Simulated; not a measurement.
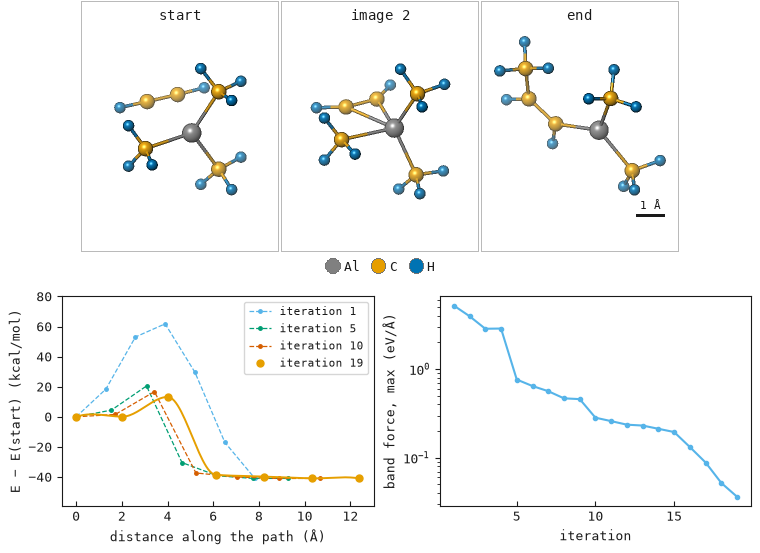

A search for the minimum-energy path of C5H11Al, made up of C$_{3}$H$_{9}$Al and C2H2 by the nudged elastic band. Images are numbered from 0 (start) to 6 (end). The plot follows the band through its iterations. The picture is a ball-and-stick view, seen at a tilt.

All numbers below come from RKS PBE0-D4/def2-SVP. Run with 5 movable images; climbing image.

### Did the band converge, and can the barrier be trusted?

The run is converged, with reservations. The band converged in 19 iterations. The largest component of the band force went from 5.2 to 0.036 eV/Å. The climbing image converged on the top of the path. The largest force component is 0.82 eV/Å at the start and 0.30 eV/Å at the end; unless such forces sit on atoms held in place, that end is no minimum, and the barrier measured from it can be far off. The first iteration put the highest image at 61.8 kcal/mol. The energy climbs by 13.2 kcal/mol to image 2 and then falls by 54.2 kcal/mol, so the end point sits at −41.0 kcal/mol.

Limits of the set-up: the start holds two separate molecules, 2.6 Å apart at their closest, whose relative position is a soft coordinate.

The run took about 16 core-minutes on a shared host.

Hardware: 4 threads of AMD EPYC 7R13. The machine was shared, and the program was a development build.
